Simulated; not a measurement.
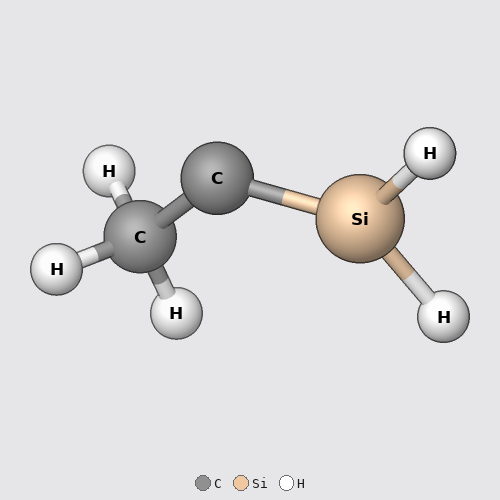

Charge −1, singlet. The computed structure is the end point of a PBE-D4/def2-SVPD optimisation. No frequency run is at hand to confirm it as a minimum. Method: RKS PBE-D4/def2-SVPD.

Computed properties:

The species is C₂H₅Si⁻.
- dispersion correction: −16.6 kJ/mol

Run time: the run behind this (8 atoms in its input) took 4.1 s of wall time on 2 threads of AMD EPYC 9R45. The host was shared with other jobs. The program was a development build.
